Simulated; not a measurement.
# Filling a parabolic well with ω = 0.341 hartree*, with a point charge of +2 at the centre, 20 to 25 electrons, part 2 of 2

a radial solver, non-relativistic spin-polarised Kohn-Sham, exchange-only LDA, spherically averaged shells. Earlier steps stand in the parts before.

## Step 5: Electron number 23

Candidate: add 1f up. The run's settings:

```ini
kind = parabolic
xc = LDAX
omega = 0.341  # hartree
z = 2  # e
electrons = 23
background = 0  # e
configuration = 1s2 1p6 1d10 2s2 1f(up 3, down 0)
```

Main fields of the result record, rounded:

```text
{
  "status": "converged",
  "energy_total [hartree]": 69.0619405,
  "energy_kinetic [hartree]": 8.313454,
  "energy_external [hartree]": 8.504588,
  "energy_hartree [hartree]": 57.47576,
  "energy_xc [hartree]": -5.231862,
  "energy_background [hartree]": 0.0,
  "orbitals [level, occupation, hartree, mean radius in bohr]": [
    ["1s up", 1, 4.77795, 0.996578],
    ["1p up", 3, 5.37184, 4.00491],
    ["1d up", 5, 5.51348, 4.62296],
    ["2s up", 1, 5.3351, 4.03858],
    ["1f up", 3, 5.66715, 5.01731],
    ["1s down", 1, 4.77487, 0.995827],
    ["1p down", 3, 5.39025, 3.89995],
    ["1d down", 5, 5.5391, 4.57279],
    ["2s down", 1, 5.35522, 3.95751]
  ],
  "r2_mean [bohr^2]": 19.28746,
  "mag [bohr magneton]": 3,
  "err": 5.6e-10
}
```

Candidate: add 1f down. Changed: configuration = 1s2 1p6 1d10 2s2 1f(up 2, down 1).

Result:

```text
{
  "status": "converged",
  "energy_total [hartree]": 69.0811591,
  "energy_kinetic [hartree]": 8.310183,
  "energy_external [hartree]": 8.512364,
  "energy_hartree [hartree]": 57.46924,
  "energy_xc [hartree]": -5.210624,
  "energy_background [hartree]": 0.0,
  "orbitals [level, occupation, hartree, mean radius in bohr]": [
    ["1s up", 1, 4.77583, 0.996037],
    ["1p up", 3, 5.37735, 3.97186],
    ["1d up", 5, 5.5212, 4.6081],
    ["2s up", 1, 5.34112, 4.01342],
    ["1f up", 2, 5.67585, 5.0114],
    ["1s down", 1, 4.77481, 0.995782],
    ["1p down", 3, 5.38346, 3.93723],
    ["1d down", 5, 5.52969, 4.59169],
    ["2s down", 1, 5.34779, 3.98672],
    ["1f down", 1, 5.68542, 5.0045]
  ],
  "r2_mean [bohr^2]": 19.29143,
  "mag [bohr magneton]": 1,
  "err": 1.2e-09
}
```

Candidate: add 2p up. Changed: configuration = 1s2 1p6 1d10 2s2 1f(up 2, down 0) 2p(up 1, down 0).

Result:

```text
{
  "status": "converged",
  "energy_total [hartree]": 69.096304,
  "energy_kinetic [hartree]": 8.297584,
  "energy_external [hartree]": 8.438988,
  "energy_hartree [hartree]": 57.56858,
  "energy_xc [hartree]": -5.208848,
  "energy_background [hartree]": 0.0,
  "orbitals [level, occupation, hartree, mean radius in bohr]": [
    ["1s up", 1, 4.81282, 1.0208],
    ["1p up", 3, 5.3734, 4.02309],
    ["1d up", 5, 5.51388, 4.63169],
    ["2s up", 1, 5.33826, 4.05124],
    ["1f up", 2, 5.66697, 5.02426],
    ["2p up", 1, 5.70296, 4.08557],
    ["1s down", 1, 4.82521, 1.00515],
    ["1p down", 3, 5.39512, 4.0127],
    ["1d down", 5, 5.53646, 4.60869],
    ["2s down", 1, 5.35816, 4.02939]
  ],
  "r2_mean [bohr^2]": 19.29207,
  "mag [bohr magneton]": 3,
  "err": 5.5e-10
}
```

Candidate: move 1f up to 1f down: the same state as a run above.

Candidate: move 1f up to 2p up: the same state as a run above.

| candidate | configuration | above the lowest (hartree*) |
| --- | --- | --- |
| add 1f up | 1s2 1p6 1d10 2s2 1f(up 3, down 0) | lowest |
| add 1f down | 1s2 1p6 1d10 2s2 1f(up 2, down 1) | 0.0192 |
| add 2p up | 1s2 1p6 1d10 2s2 1f(up 2, down 0) 2p(up 1, down 0) | 0.0344 |
| move 1f up to 1f down | 1s2 1p6 1d10 2s2 1f(up 2, down 1) | 0.0192 |
| move 1f up to 2p up | 1s2 1p6 1d10 2s2 1f(up 2, down 0) 2p(up 1, down 0) | 0.0344 |

The series goes on from 1s2 1p6 1d10 2s2 1f(up 3, down 0).

## Step 6: Electron number 24

Candidate: add 1f up. The run's settings:

```ini
kind = parabolic
xc = LDAX
omega = 0.341  # hartree
z = 2  # e
electrons = 24
background = 0  # e
configuration = 1s2 1p6 1d10 2s2 1f(up 4, down 0)
```

Main fields of the result record, rounded:

```text
{
  "status": "converged",
  "energy_total [hartree]": 74.8094012,
  "energy_kinetic [hartree]": 8.606006,
  "energy_external [hartree]": 10.18746,
  "energy_hartree [hartree]": 61.47204,
  "energy_xc [hartree]": -5.4561,
  "energy_background [hartree]": 0.0,
  "orbitals [level, occupation, hartree, mean radius in bohr]": [
    ["1s up", 1, 4.94475, 0.994307],
    ["1p up", 3, 5.53872, 4.05109],
    ["1d up", 5, 5.67715, 4.67295],
    ["2s up", 1, 5.50171, 4.08192],
    ["1f up", 4, 5.82755, 5.06716],
    ["1s down", 1, 4.94075, 0.993606],
    ["1p down", 3, 5.5622, 3.91258],
    ["1d down", 5, 5.7099, 4.60799],
    ["2s down", 1, 5.52735, 3.97493]
  ],
  "r2_mean [bohr^2]": 19.92668,
  "mag [bohr magneton]": 4,
  "err": 9.8e-10
}
```

Candidate: add 1f down. Changed: configuration = 1s2 1p6 1d10 2s2 1f(up 3, down 1).

Result:

```text
{
  "status": "converged",
  "energy_total [hartree]": 74.8369525,
  "energy_kinetic [hartree]": 8.601313,
  "energy_external [hartree]": 10.19848,
  "energy_hartree [hartree]": 61.46284,
  "energy_xc [hartree]": -5.425683,
  "energy_background [hartree]": 0.0,
  "orbitals [level, occupation, hartree, mean radius in bohr]": [
    ["1s up", 1, 4.94222, 0.993741],
    ["1p up", 3, 5.54375, 4.01894],
    ["1d up", 5, 5.68425, 4.65907],
    ["2s up", 1, 5.5072, 4.05755],
    ["1f up", 3, 5.83554, 5.06193],
    ["1s down", 1, 4.94025, 0.993378],
    ["1p down", 3, 5.55543, 3.95063],
    ["1d down", 5, 5.70049, 4.62742],
    ["2s down", 1, 5.51994, 4.0049],
    ["1f down", 1, 5.85381, 5.04907]
  ],
  "r2_mean [bohr^2]": 19.93214,
  "mag [bohr magneton]": 2,
  "err": 7.7e-10
}
```

Candidate: add 2p up. Changed: configuration = 1s2 1p6 1d10 2s2 1f(up 3, down 0) 2p(up 1, down 0).

Result:

```text
{
  "status": "converged",
  "energy_total [hartree]": 74.8435337,
  "energy_kinetic [hartree]": 8.589144,
  "energy_external [hartree]": 10.12289,
  "energy_hartree [hartree]": 61.56131,
  "energy_xc [hartree]": -5.429815,
  "energy_background [hartree]": 0.0,
  "orbitals [level, occupation, hartree, mean radius in bohr]": [
    ["1s up", 1, 4.97902, 1.01799],
    ["1p up", 3, 5.54003, 4.06852],
    ["1d up", 5, 5.67738, 4.68101],
    ["2s up", 1, 5.50455, 4.09452],
    ["1f up", 3, 5.82727, 5.07341],
    ["2p up", 1, 5.86297, 4.10919],
    ["1s down", 1, 4.99047, 1.00191],
    ["1p down", 3, 5.56734, 4.03047],
    ["1d down", 5, 5.70732, 4.64558],
    ["2s down", 1, 5.53045, 4.05103]
  ],
  "r2_mean [bohr^2]": 19.93081,
  "mag [bohr magneton]": 4,
  "err": 7.6e-10
}
```

Candidate: move 1f up to 2p up: the same state as a run above.

Candidate: move 1f up to 1f down: the same state as a run above.

| candidate | configuration | above the lowest (hartree*) |
| --- | --- | --- |
| add 1f up | 1s2 1p6 1d10 2s2 1f(up 4, down 0) | lowest |
| add 1f down | 1s2 1p6 1d10 2s2 1f(up 3, down 1) | 0.0276 |
| add 2p up | 1s2 1p6 1d10 2s2 1f(up 3, down 0) 2p(up 1, down 0) | 0.0341 |
| move 1f up to 2p up | 1s2 1p6 1d10 2s2 1f(up 3, down 0) 2p(up 1, down 0) | 0.0341 |
| move 1f up to 1f down | 1s2 1p6 1d10 2s2 1f(up 3, down 1) | 0.0276 |

The series goes on from 1s2 1p6 1d10 2s2 1f(up 4, down 0).

From the same record, its empty bound levels (hartree) and its density (bohr, e/bohr³):

```text
empty: [["2p up", 5.8605], ["1g up", 5.9944], ["2d up", 6.0796], ["1f down", 5.8645], ["2p down", 5.879], ["1g down", 6.0331], ["2d down", 6.1003]]
r: [0.1786, 0.6272, 1.076, 1.525, 1.973, 2.422, 2.871, 3.319, 3.768, 4.217, 4.665, 5.114, 5.563, 6.011, 6.46, 6.909, 7.357, 7.806, 8.255, 8.704]
n: [1.838, 0.357, 0.08683, 0.03265, 0.02412, 0.02589, 0.02932, 0.03182, 0.03233, 0.03036, 0.02594, 0.0198, 0.01325, 0.007671, 0.003785, 0.001583, 0.0005604, 0.0001672, 4.2e-05, 8.96e-06]
```

## Step 7: N = 25

Candidate: add 1f up. The run's settings:

```ini
kind = parabolic
xc = LDAX
omega = 0.341  # hartree
z = 2  # e
electrons = 25
background = 0  # e
configuration = 1s2 1p6 1d10 2s2 1f(up 5, down 0)
```

Main fields of the result record, rounded:

```text
{
  "status": "converged",
  "energy_total [hartree]": 80.7165854,
  "energy_kinetic [hartree]": 8.890175,
  "energy_external [hartree]": 11.92416,
  "energy_hartree [hartree]": 65.58715,
  "energy_xc [hartree]": -5.684897,
  "energy_background [hartree]": 0.0,
  "orbitals [level, occupation, hartree, mean radius in bohr]": [
    ["1s up", 1, 5.10972, 0.992215],
    ["1p up", 3, 5.70387, 4.09581],
    ["1d up", 5, 5.83929, 4.72167],
    ["2s up", 1, 5.66665, 4.12378],
    ["1f up", 5, 5.98659, 5.11594],
    ["1s down", 1, 5.10482, 0.991676],
    ["1p down", 3, 5.732, 3.92382],
    ["1d down", 5, 5.87865, 4.64233],
    ["2s down", 1, 5.69735, 3.99086]
  ],
  "r2_mean [bohr^2]": 20.54948,
  "mag [bohr magneton]": 5,
  "err": 1.6e-09
}
```

Candidate: add 2p up. Changed: configuration = 1s2 1p6 1d10 2s2 1f(up 4, down 0) 2p(up 1, down 0).

Result:

```text
{
  "status": "converged",
  "energy_total [hartree]": 80.7503963,
  "energy_kinetic [hartree]": 8.872248,
  "energy_external [hartree]": 11.86059,
  "energy_hartree [hartree]": 65.67306,
  "energy_xc [hartree]": -5.655495,
  "energy_background [hartree]": 0.0,
  "orbitals [level, occupation, hartree, mean radius in bohr]": [
    ["1s up", 1, 5.14336, 1.01537],
    ["1p up", 3, 5.70496, 4.11241],
    ["1d up", 5, 5.83939, 4.7291],
    ["2s up", 1, 5.66921, 4.13624],
    ["1f up", 4, 5.98623, 5.12158],
    ["2p up", 1, 6.02156, 4.13279],
    ["1s down", 1, 5.15391, 0.999051],
    ["1p down", 3, 5.7374, 4.04686],
    ["1d down", 5, 5.87613, 4.68164],
    ["2s down", 1, 5.70062, 4.07113]
  ],
  "r2_mean [bohr^2]": 20.55312,
  "mag [bohr magneton]": 5,
  "err": 2.9e-10
}
```

Candidate: add 1f down. Changed: configuration = 1s2 1p6 1d10 2s2 1f(up 4, down 1).

Result:

```text
{
  "status": "converged",
  "energy_total [hartree]": 80.7518182,
  "energy_kinetic [hartree]": 8.884157,
  "energy_external [hartree]": 11.93813,
  "energy_hartree [hartree]": 65.57555,
  "energy_xc [hartree]": -5.646014,
  "energy_background [hartree]": 0.0,
  "orbitals [level, occupation, hartree, mean radius in bohr]": [
    ["1s up", 1, 5.10682, 0.991634],
    ["1p up", 3, 5.70848, 4.06428],
    ["1d up", 5, 5.84587, 4.70853],
    ["2s up", 1, 5.67168, 4.09992],
    ["1f up", 4, 5.99399, 5.1112],
    ["1s down", 1, 5.10394, 0.991287],
    ["1p down", 3, 5.72526, 3.96273],
    ["1d down", 5, 5.86924, 4.66237],
    ["2s down", 1, 5.68997, 4.02166],
    ["1f down", 1, 6.02024, 5.09304]
  ],
  "r2_mean [bohr^2]": 20.55618,
  "mag [bohr magneton]": 3,
  "err": 2e-09
}
```

Candidate: move 1f up to 2p up: the same state as a run above.

Candidate: move 1f up to 1f down: the same state as a run above.

| candidate | configuration | above the lowest (hartree*) |
| --- | --- | --- |
| add 1f up | 1s2 1p6 1d10 2s2 1f(up 5, down 0) | lowest |
| add 2p up | 1s2 1p6 1d10 2s2 1f(up 4, down 0) 2p(up 1, down 0) | 0.0338 |
| add 1f down | 1s2 1p6 1d10 2s2 1f(up 4, down 1) | 0.0352 |
| move 1f up to 2p up | 1s2 1p6 1d10 2s2 1f(up 4, down 0) 2p(up 1, down 0) | 0.0338 |
| move 1f up to 1f down | 1s2 1p6 1d10 2s2 1f(up 4, down 1) | 0.0352 |

The series goes on from 1s2 1p6 1d10 2s2 1f(up 5, down 0).

## Step 8: Trends over these counts

| N | configuration | unpaired | chemical potential (hartree*) | addition energy (hartree*) | rms radius (bohr*) |
| --- | --- | --- | --- | --- | --- |
| 20 | 1s2 1p6 1d10 2s2 | 0 | 4.927 | 0.334 | 4.15 |
| 21 | 1s2 1p6 1d10 2s2 1f(up 1, down 0) | 1 | 5.261 | 0.164 | 4.24 |
| 22 | 1s2 1p6 1d10 2s2 1f(up 2, down 0) | 2 | 5.424 | 0.162 | 4.32 |
| 23 | 1s2 1p6 1d10 2s2 1f(up 3, down 0) | 3 | 5.586 | 0.161 | 4.39 |
| 24 | 1s2 1p6 1d10 2s2 1f(up 4, down 0) | 4 | 5.747 | 0.160 | 4.46 |
| 25 | 1s2 1p6 1d10 2s2 1f(up 5, down 0) | 5 | 5.907 | - | 4.53 |

Chemical potential E(N) - E(N-1); addition energy E(N+1) + E(N-1) - 2E(N).

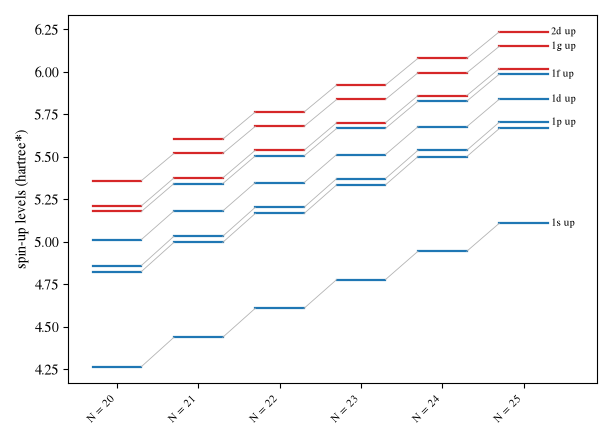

Spin-up levels of the kept configurations; wholly or partly filled blue, empty red.

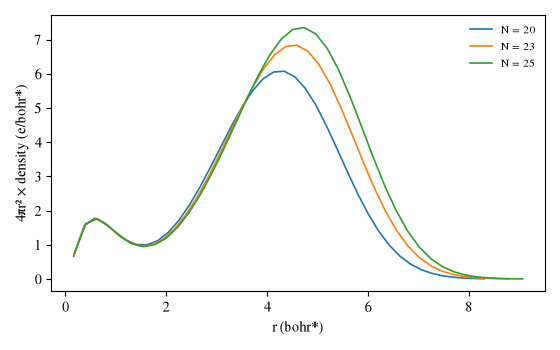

Radial distributions of the electrons.

## Step 9: Outcome

This closing draws on all 2 parts.

```
                quantity                                       value
      closed shells at N                                          20
 largest addition energy  0.334 hartree* at N = 20 (of N = 20 to 24)
 most unpaired electrons                                 5 at N = 25
polarisability at N = 20                                153.7 bohr*³
 configuration at N = 25           1s2 1p6 1d10 2s2 1f(up 5, down 0)
```

In words: All occupied shells are full at N = 20, and the second difference peaks there. The largest moment in range is 5, first at N = 25: exchange favours parallel spins in open shells. Only a few candidates are tried at each count, so a lower state may have been missed.
